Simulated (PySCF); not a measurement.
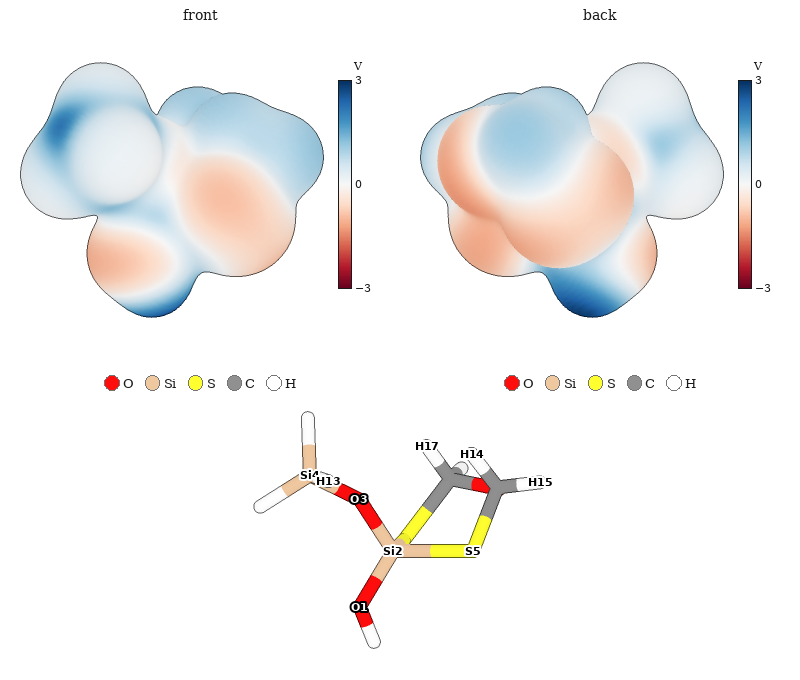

*C$_{2}$H$_{8}$O$_{3}$S$_{2}$Si$_{2}$ (SMILES O[Si]1(O[SiH3])SCOCS1). The electrostatic potential painted on the density surface at 0.002 e/bohr³, seen from the front and from behind; the colour scale runs from red (negative) to blue (positive). The bare structure is drawn below in the same view.*

Geometry: GFN2-xTB.

These are results of PBE0/pcSseg-1, SCF density, gas phase, non-relativistic in PySCF, not measurements.

The calculation's input:

```
{"job": {"kind": "nmr", "xc": "PBE0", "basis": "pcSseg-1"}, "charge": 0, "multiplicity": 1}
O      1.363280    -2.311490    -0.641252
Si     0.387254    -1.078185    -0.293172
O      1.258069     0.149222     0.257033
Si     2.726570     0.852962     0.459821
S     -0.702600    -0.415148    -2.013936
C     -1.786366     0.780876    -1.117895
O     -2.591966     0.219951    -0.142865
C     -2.016858    -0.014689     1.093995
S     -1.047655    -1.580331     1.213592
H      1.012961    -3.128920    -0.986470
H      3.625334    -0.147567     1.019211
H      2.385245     1.931830     1.384598
H      3.145961     1.329979    -0.855131
H     -1.134096     1.563530    -0.712355
H     -2.448605     1.190135    -1.880401
H     -2.833144    -0.130742     1.806223
H     -1.350383     0.800616     1.399094
```

Run with:

```sh
OMP_NUM_THREADS=1 python probes_run.py task.json out
```

**Where is the surface potential most negative and most positive?**

The most negative region (about −1.3 V) lies over O7, the most positive (about +2.7 V) over H10. O7 is a likely acceptor of a hydrogen bond.

Run time: the PBE0/pcSseg-1 NMR shielding run behind this (17 atoms in its input) took 38 s (wall time) on one thread of AMD EPYC 9R45, with a peak memory of 1 GiB. The host was shared with other jobs.
